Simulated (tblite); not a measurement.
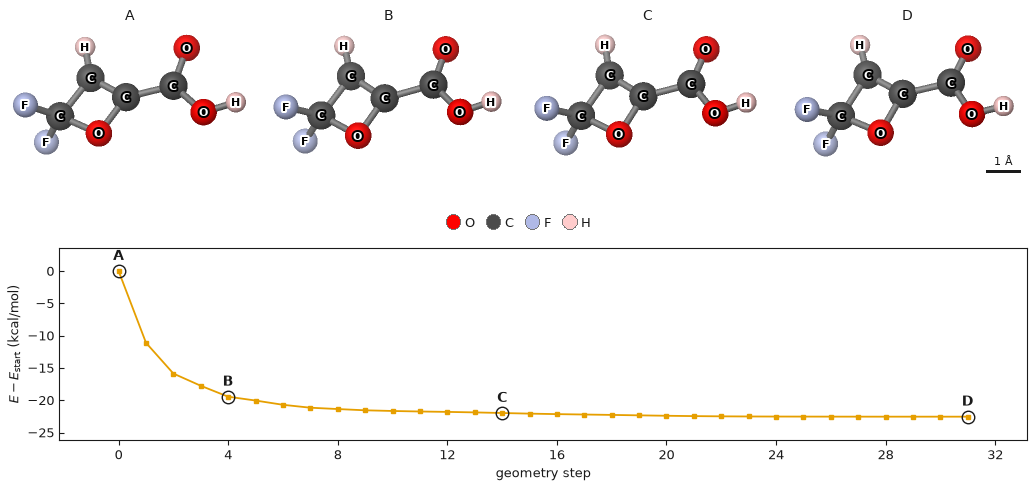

Frames of a relaxation of C₄H₂F₂O₃, marked on the history of the run. A ball-and-stick model, seen at a tilt.

Computed with GFN2-xTB geometry optimisation, gas phase (tblite). 

What happens along the run?

Answer. The largest move after the best rigid fit is that of an H atom, 0.30 Å. By element the largest moves are H 0.30 Å, O 0.26 Å, F 0.20 Å, C 0.12 Å. Among the contacts that change: C–O 1.284 → 1.201 Å, C–O 1.385 → 1.324 Å, C–F 1.381 → 1.334 Å, H–O 1.003 → 0.972 Å. Bond angles that change, for instance: O–C–C 124.5° → 112.5°, C–O–H 120.3° → 111.2°, C–C–O 133.6° → 125.6°. Over 31 geometry steps the energy falls by 22.5 kcal/mol. From step 0 to 4: an H atom moves most (0.11 Å), energy −19.5 kcal/mol. From step 4 to 14: O and H atoms move most (0.12 Å), energy −2.52 kcal/mol. From step 14 to 31: an H atom moves most (0.13 Å), energy −0.57 kcal/mol.

| step | E − E(0), kcal/mol |
| --- | --- |
| 0 | 0.00 |
| 1 | -11.11 |
| 2 | -15.87 |
| 3 | -17.76 |
| 4 | -19.45 |
| 5 | -20.04 |
| 6 | -20.70 |
| 7 | -21.16 |
| 8 | -21.36 |
| 9 | -21.56 |
| 10 | -21.66 |
| 11 | -21.74 |
| 12 | -21.80 |
| 13 | -21.88 |
| 14 | -21.98 |
| 16 | -22.15 |
| 17 | -22.21 |
| 18 | -22.27 |
| 19 | -22.34 |
| 20 | -22.40 |
| 21 | -22.45 |
| 22 | -22.49 |
| 23 | -22.51 |
| 24 | -22.52 |
| 25 | -22.53 |
| 27 | -22.54 |
| 28 | -22.54 |
| 29 | -22.54 |
| 30 | -22.54 |
| 31 | -22.54 |
